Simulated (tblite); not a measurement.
**Run report: C3H15BN2Si2, geometry relaxation (part 1 of 3)**

C3H15BN2Si2, SMILES CC(C)BN([SiH3])[SiH2]N, computed with GFN2-xTB geometry optimisation, gas phase (tblite 0.8.0).

It belongs to a series of runs on one base structure; here: H on B replaced by iPr.

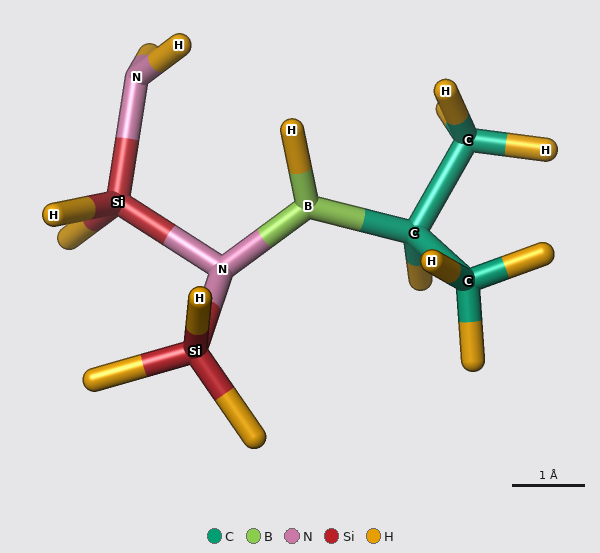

Figure 1. The input geometry (stick view, seen at a tilt).

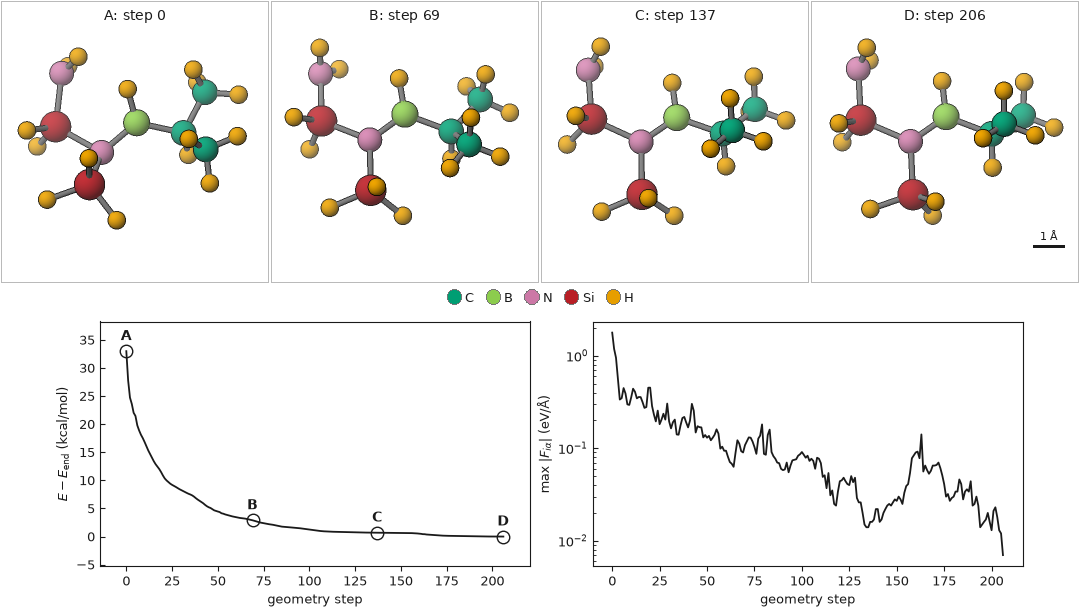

Figure 2. Frames of the relaxation (ball-and-stick view, seen at a tilt) above the curves, on which the letters mark them (steps are counted from 0).

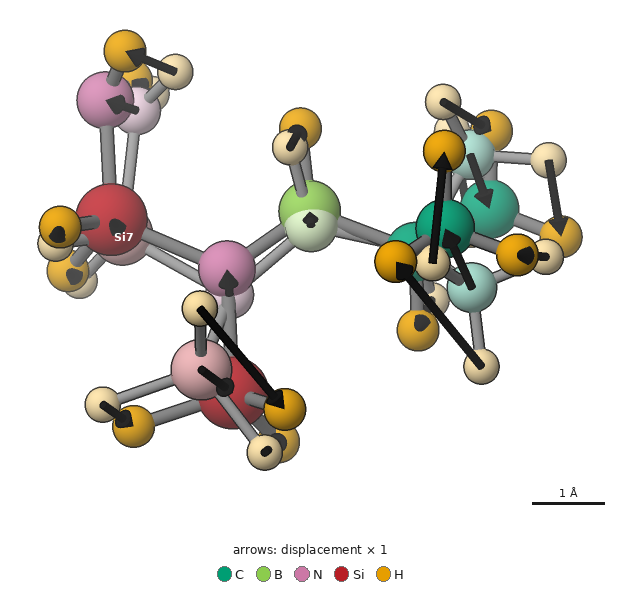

Figure 3. Start (faint) and end (solid) with the displacements as black arrows, at true length (ball-and-stick view, seen at a tilt). The two geometries are laid on each other by the best rigid fit. Over 206 geometry steps the energy falls by 33.0 kcal/mol. The largest force component goes from 1.8 to 0.007 eV/Å. The largest move after the best rigid fit is that of H13, 2.30 Å. Largest moves by element: H 2.30 Å, C 1.07 Å, Si 1.01 Å, N 0.57 Å, B 0.24 Å. Distances before and after: B4–N5 1.512 → 1.406 Å, Si7–N8 1.771 → 1.718 Å, N8–H23 1.038 → 1.007 Å, C1–H11 1.117 → 1.088 Å. Among the angles that change: Si6–N5–Si7 107.4° → 116.8°, B4–N5–Si6 113.1° → 122.3°, B4–N5–Si7 112.4° → 120.9°. (Atoms are counted from 1 in the order of the input.)

These pictures come from the run below.

Input
```
{"job": {"kind": "relax", "xc": "GFN2-xTB", "basis": "xTB"}, "charge": 0, "multiplicity": 1}
C      2.347500     1.212100    -0.291400
C      1.546000    -0.064800    -0.529200
C      2.306800    -1.166500     0.210100
B      0.099500     0.184800     0.049300
N     -1.153000    -0.459800    -0.499200
Si    -1.534500    -2.022000     0.276700
Si    -2.579500     0.578900    -0.326100
N     -2.222500     2.240500     0.172800
H      2.123600     1.509300     0.767100
H      3.433200     1.011200    -0.339200
H      2.044100     2.010000    -1.011800
H      1.548200    -0.294300    -1.604500
H      2.314100    -2.119900    -0.353100
H      3.370300    -0.832100     0.248600
H      1.880300    -1.276900     1.232500
H     -0.031200     0.953000     0.966000
H     -1.354600    -1.861500     1.740600
H     -0.776600    -3.145600    -0.260900
H     -2.965300    -2.269200     0.039700
H     -3.343000     0.619900    -1.581100
H     -3.413000    -0.027300     0.736000
H     -2.077800     2.905000    -0.604700
H     -1.567500     2.342200     0.971500
```

The first line tells a small driver script what to run in tblite; the rest is the geometry in Å.

Launched with:
```bash
OMP_NUM_THREADS=1 python <driver script> task.json out
```

Output
```
step      E/eV     max force
  0    -670.76224    2.019
  1    -670.98885    1.196
  2    -671.12080    1.037
  3    -671.16948    0.635
  4    -671.23773    0.468
  5    -671.26244    0.464
  6    -671.33471    0.502
  7    -671.37445    0.456
  8    -671.40730    0.329
  9    -671.43335    0.326
 10    -671.46381    0.380
 11    -671.49694    0.472
 12    -671.52889    0.429
 13    -671.55618    0.418
 14    -671.58370    0.447
 15    -671.61144    0.390
 16    -671.63449    0.322
 17    -671.65319    0.323
 18    -671.67209    0.305
 19    -671.69528    0.463
 20    -671.72165    0.467
 21    -671.74449    0.290
 22    -671.76002    0.259
 23    -671.77284    0.215
 24    -671.78478    0.258
 25    -671.79396    0.182
 26    -671.80159    0.210
 27    -671.80965    0.250
 28    -671.81870    0.217
 29    -671.82701    0.323
 30    -671.83443    0.205
 31    -671.84160    0.202
 32    -671.84956    0.203
 33    -671.85612    0.214
 34    -671.86291    0.171
 35    -671.86847    0.164
 36    -671.87543    0.205
 37    -671.88501    0.253
 38    -671.89690    0.229
 39    -671.90757    0.193
 40    -671.91658    0.176
 41    -671.92633    0.219
 42    -671.93589    0.347
 43    -671.94808    0.289
 44    -671.95865    0.183
 45    -671.96677    0.201
 46    -671.97242    0.193
 47    -671.98175    0.173
 48    -671.99057    0.153
 49    -671.99545    0.157
 50    -671.99981    0.180
 51    -672.00398    0.142
 52    -672.01323    0.138
 53    -672.01661    0.146
 54    -672.02209    0.162
 55    -672.02598    0.166
 56    -672.03053    0.155
 57    -672.03435    0.112
 58    -672.03758    0.131
 59    -672.04054    0.130
 60    -672.04376    0.125
 61    -672.04694    0.097
 62    -672.04923    0.098
 63    -672.05078    0.099
 64    -672.05233    0.096
 65    -672.05464    0.096
 66    -672.05767    0.137
 67    -672.06103    0.144
 68    -672.06428    0.112
 69    -672.06756    0.106
 70    -672.07129    0.135
 71    -672.07572    0.142
 72    -672.08039    0.135
 73    -672.08428    0.131
 74    -672.08707    0.119
 75    -672.08948    0.108
 76    -672.09214    0.105
 77    -672.09537    0.127
 78    -672.09776    0.147
 79    -672.09941    0.209
 80    -672.10185    0.097
 81    -672.10491    0.094
 82    -672.10818    0.163
 83    -672.11175    0.184
 84    -672.11436    0.107
 85    -672.11643    0.088
 86    -672.11793    0.091
 87    -672.11896    0.076
 88    -672.12008    0.071
 89    -672.12106    0.063
 90    -672.12244    0.065
 91    -672.12386    0.066
 92    -672.12510    0.072
 93    -672.12622    0.068
 94    -672.12749    0.072
 95    -672.12914    0.093
 96    -672.13109    0.104
 97    -672.13301    0.091
 98    -672.13487    0.104
 99    -672.13683    0.093
100    -672.13894    0.124
101    -672.14118    0.114
102    -672.14302    0.102
103    -672.14463    0.087
104    -672.14607    0.081
105    -672.14859    0.084
106    -672.15012    0.090
107    -672.15162    0.075
108    -672.15251    0.090
109    -672.15335    0.080
110    -672.15416    0.081
111    -672.15498    0.067
112    -672.15552    0.055
113    -672.15595    0.042
114    -672.15634    0.062
115    -672.15671    0.033
116    -672.15700    0.036
117    -672.15719    0.029
118    -672.15743    0.029
119    -672.15770    0.036
120    -672.15802    0.045
121    -672.15842    0.046
122    -672.15883    0.050
123    -672.15921    0.048
124    -672.15955    0.045
125    -672.15993    0.048
126    -672.16043    0.057
127    -672.16091    0.048
128    -672.16136    0.050
129    -672.16171    0.035
130    -672.16201    0.035
131    -672.16222    0.028
132    -672.16237    0.024
133    -672.16248    0.018
134    -672.16258    0.017
135    -672.16268    0.018
136    -672.16278    0.020
137    -672.16289    0.021
138    -672.16301    0.021
139    -672.16312    0.023
140    -672.16323    0.024
141    -672.16334    0.019
142    -672.16345    0.022
143    -672.16357    0.024
144    -672.16370    0.026
145    -672.16386    0.026
146    -672.16407    0.031
147    -672.16429    0.029
148    -672.16449    0.032
149    -672.16465    0.034
150    -672.16481    0.030
151    -672.16500    0.036
152    -672.16521    0.037
153    -672.16542    0.032
154    -672.16565    0.039
155    -672.16598    0.052
156    -672.16647    0.054
157    -672.16715    0.056
158    -672.16804    0.083
159    -672.16901    0.092
160    -672.17045    0.106
161    -672.17196    0.096
162    -672.17441    0.090
163    -672.17477    0.152
164    -672.17705    0.074
165    -672.17791    0.082
166    -672.17921    0.062
167    -672.18021    0.059
168    -672.18109    0.063
169    -672.18223    0.070
170    -672.18318    0.066
171    -672.18414    0.070
172    -672.18519    0.088
173    -672.18600    0.086
174    -672.18666    0.058
175    -672.18709    0.050
176    -672.18737    0.034
177    -672.18764    0.043
178    -672.18794    0.040
179    -672.18827    0.031
180    -672.18854    0.031
181    -672.18878    0.035
182    -672.18905    0.043
183    -672.18936    0.050
184    -672.18966    0.044
185    -672.18995    0.032
186    -672.19025    0.035
187    -672.19057    0.038
188    -672.19091    0.035
189    -672.19121    0.046
190    -672.19147    0.029
191    -672.19167    0.029
192    -672.19189    0.035
193    -672.19208    0.031
194    -672.19222    0.017
195    -672.19231    0.017
196    -672.19238    0.020
197    -672.19246    0.023
198    -672.19256    0.024
199    -672.19264    0.018
200    -672.19270    0.018
201    -672.19276    0.022
202    -672.19282    0.023
203    -672.19288    0.020
204    -672.19292    0.015
205    -672.19295    0.012
206    -672.19297    0.009
```

Trajectory as extended XYZ (Å, eV, eV/Å), 21 of the 207 frames kept, from step=0 to step=206
```
23
Properties=species:S:1:pos:R:3:forces:R:3 step=0 energy=-670.76224
C     2.3475    1.2121   -0.2914   -0.0370   0.7720   0.4620
C     1.5460   -0.0648   -0.5292    0.0520   0.1110  -0.3640
C     2.3068   -1.1665    0.2101    0.4600  -0.4310   0.1590
B     0.0995    0.1848    0.0493   -1.7770  -0.8000  -0.5260
N    -1.1530   -0.4598   -0.4992    0.8900   0.2510   1.6630
Si   -1.5345   -2.0220    0.2767    0.1750   0.4860  -0.2800
Si   -2.5795    0.5789   -0.3261   -0.0790   1.0190   0.3470
N    -2.2225    2.2405    0.1728    0.0360  -0.6850  -0.3920
H     2.1236    1.5093    0.7671    0.3980   0.2230  -1.0320
H     3.4332    1.0112   -0.3392   -0.5000   0.4070  -0.3230
H     2.0441    2.0100   -1.0118    0.3840  -0.4940   0.7810
H     1.5482   -0.2943   -1.6045   -0.0080   0.0060   0.1500
H     2.3141   -2.1199   -0.3531   -0.3450   0.4080   0.5980
H     3.3703   -0.8321    0.2486   -0.6770  -0.5780   0.3820
H     1.8803   -1.2769    1.2325    0.6020  -0.2260  -0.7310
H    -0.0312    0.9530    0.9660    0.1760  -0.4330  -0.4360
H    -1.3546   -1.8615    1.7406    0.0380  -0.2090  -0.2060
H    -0.7766   -3.1456   -0.2609    0.2070   0.1520  -0.0540
H    -2.9653   -2.2692    0.0397    0.1970  -0.1050  -0.0770
H    -3.3430    0.6199   -1.5811    0.3200   0.0120   0.0640
H    -3.4130   -0.0273    0.7360   -0.0080   0.4840  -0.0670
H    -2.0778    2.9050   -0.6047    0.1570  -0.5320   1.0870
H    -1.5675    2.3422    0.9715   -0.6620   0.1640  -1.2070
23
Properties=species:S:1:pos:R:3:forces:R:3 step=10 energy=-671.46381
C     2.3383    1.2630   -0.3074   -0.0890  -0.2990  -0.0430
C     1.5608   -0.0630   -0.5120   -0.2810  -0.0300   0.0830
C     2.2885   -1.2227    0.2272   -0.1710   0.2510  -0.1080
B     0.0593    0.1440    0.0651    0.1460   0.1620   0.0830
N    -1.2052   -0.4552   -0.2490   -0.0430   0.2570   0.1280
Si   -1.5080   -2.0864    0.2816    0.0220   0.0630   0.0030
Si   -2.6328    0.6280   -0.2620    0.0530  -0.3540  -0.1280
N    -2.2932    2.2667    0.1342   -0.0520  -0.1120  -0.0200
H     2.2133    1.6313    0.7069    0.0610  -0.0760   0.0780
H     3.3978    1.1016   -0.4832    0.1160   0.0380  -0.0730
H     1.9998    2.0554   -0.9759   -0.0960  -0.1990  -0.0410
H     1.5837   -0.2842   -1.5902   -0.0140  -0.0310   0.2130
H     2.1575   -2.1657   -0.3009   -0.0550   0.0800   0.0240
H     3.3543   -1.0102    0.2984    0.0120  -0.0540  -0.0800
H     1.9146   -1.3546    1.2423   -0.0410   0.0920  -0.0470
H     0.0363    0.9717    0.9123   -0.0820   0.0960  -0.0150
H    -1.3203   -2.0604    1.7557   -0.0540  -0.2450  -0.2040
H    -0.6002   -3.0563   -0.3458   -0.0450   0.1570   0.0250
H    -2.9212   -2.3425   -0.0536    0.2460  -0.0740   0.0180
H    -3.1703    0.5984   -1.6399    0.1390  -0.0560   0.3050
H    -3.5551    0.1883    0.8090    0.1300   0.1060  -0.2580
H    -2.0674    2.9238   -0.5928    0.0370   0.0040  -0.0200
H    -1.6352    2.3562    0.8898    0.0620   0.2240   0.0760
23
Properties=species:S:1:pos:R:3:forces:R:3 step=21 energy=-671.74449
C     2.3371    1.2114   -0.3498   -0.0080   0.0040  -0.0090
C     1.4920   -0.0649   -0.4279   -0.2400   0.0020   0.1120
C     2.1855   -1.2477    0.2650    0.0310   0.0560   0.0450
B     0.0816    0.2761    0.2421   -0.2860   0.0460  -0.0130
N    -1.1601   -0.3896    0.0548   -0.0850  -0.1450   0.0290
Si   -1.3833   -2.1129    0.2441   -0.0330  -0.0530   0.0230
Si   -2.5682    0.6540   -0.1953   -0.0880  -0.2390   0.0120
N    -2.2755    2.3206    0.1030   -0.1580  -0.0360  -0.0660
H     2.3719    1.5872    0.6681    0.0890  -0.0520   0.1040
H     3.3563    1.0635   -0.6924    0.0930  -0.0740  -0.1240
H     1.8660    1.9784   -0.9570    0.0720   0.1050  -0.0960
H     1.3835   -0.3216   -1.4919   -0.0010   0.0080   0.1290
H     1.9009   -2.1806   -0.2169    0.1150   0.0170   0.1040
H     3.2634   -1.1199    0.2208    0.1270  -0.1490  -0.1280
H     1.9165   -1.3109    1.3169   -0.0640   0.0230   0.0360
H     0.0362    1.2521    0.9064    0.1020  -0.0010  -0.0260
H    -1.3147   -2.4665    1.6843    0.1020   0.1100  -0.2060
H    -0.3744   -2.8658   -0.5158   -0.1050   0.1090   0.0420
H    -2.7411   -2.4669   -0.2001    0.1410   0.1110  -0.0730
H    -2.9674    0.4709   -1.6002    0.0940   0.1010   0.1160
H    -3.6370    0.2741    0.7291    0.0580  -0.0470   0.0700
H    -2.0539    2.9079   -0.6808    0.0810   0.1040  -0.0030
H    -1.7201    2.5783    0.9035   -0.0370  -0.0020  -0.0790
```

Time and hardware: the GFN2-xTB geometry optimisation behind this (23 atoms in its input) took 6.9 s of wall time on one thread of Intel Xeon at 2.5 GHz, with a peak memory of 0.19 GiB. The host was shared with other jobs, which can slow a run.
